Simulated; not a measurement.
# BClFH3: the cost of one run

Method: RKS B3LYP-D4/cc-pVDZ.

### Step 1. The system as given

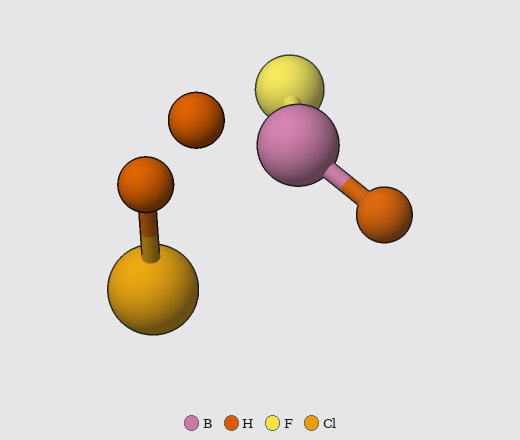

The starting structure, seen from a chosen angle (boron pink, hydrogen orange, fluorine yellow, chlorine amber).

Coordinates:

```xyz
6

B     0.0000    0.0000    0.0000
H     0.0000    0.0000    1.5400
H     1.0305    0.0000   -0.5950
F    -1.1431    0.0000   -0.6600
Cl    0.0903   -2.0478    0.6811
H     0.0386   -0.8759    1.6586
```

### Step 2. A restrained relaxation towards end A

Springs on the bonds that form and break draw the guess towards this end; the thresholds are loose.

The input, input.yaml:

```yaml
crystal:
  periodic: [false, false, false]
  atoms:
    - { symbol: B, position_ang: [0.0, 0.0, 0.0] }
    - { symbol: H, position_ang: [0.0, 0.0, 1.54] }
    - { symbol: H, position_ang: [1.0305, 0.0, -0.595] }
    - { symbol: F, position_ang: [-1.1431, 0.0, -0.66] }
    - { symbol: Cl, position_ang: [0.0903, -2.0478, 0.6811] }
    - { symbol: H, position_ang: [0.0386, -0.8759, 1.6586] }
basis:
  gaussian: { orbitals: cc-pVDZ }
hamiltonian:
  xc: b3lyp
  dispersion: d4
relax:
  f_tol: 0.15
  max_steps: 25
  restrain:
    - { distance: [0, 4], at: 3.06, k: 30.0 }
    - { distance: [5, 1], at: 1.86, k: 30.0 }
    - { distance: [0, 1], at: 1.19, k: 30.0 }
    - { distance: [5, 4], at: 1.37, k: 30.0 }
```

The run is started by

```sh
$ dft run input.yaml --threads 1 --pin off --max-ram 2048MiB --backend cpu --events-out ev --progress --plain --runs-dir out
```

**Question.** How long does this run take on 1 thread of Arm Neoverse V2, shared host, and how much memory does it need?

About 16 s, with a peak of 0.13 GiB.
